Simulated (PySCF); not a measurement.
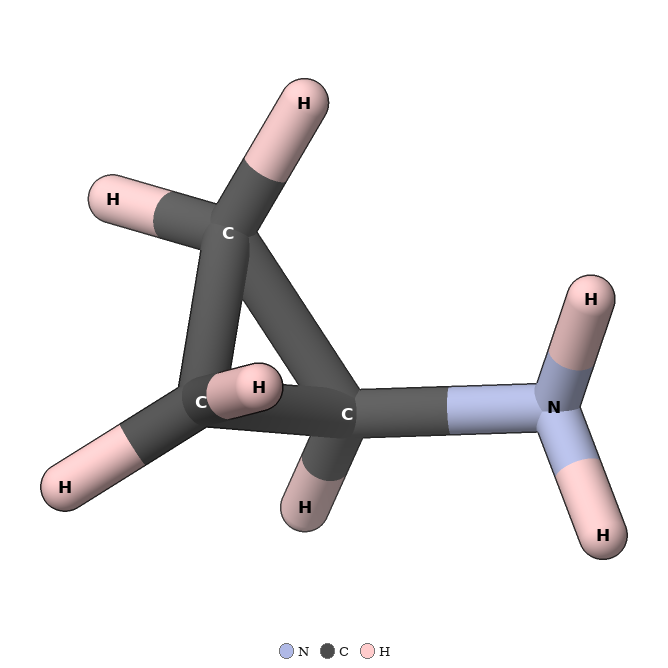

Figure made from data computed with PySCF.

The picture shows a molecular structure as a stick model.

Give the formula.

Answer. C₃H₇N, 11 atoms: 3 carbon, 7 hydrogen and 1 nitrogen.

How many bonds of each kind are drawn?

Answer. 5 C–H, 3 C–C, 2 N–H, 1 C–N.

Name functional groups in it.

Answer. Among them: primary amine.

Which point group does it belong to?

Answer. C1.

Cost: the PBE0-D3(BJ)/def2-SVP geometry optimisation behind this (11 atoms in its input) took 17 s of wall time on one thread of Arm Neoverse V1, with a peak memory of 0.38 GiB. The host was shared with other jobs.
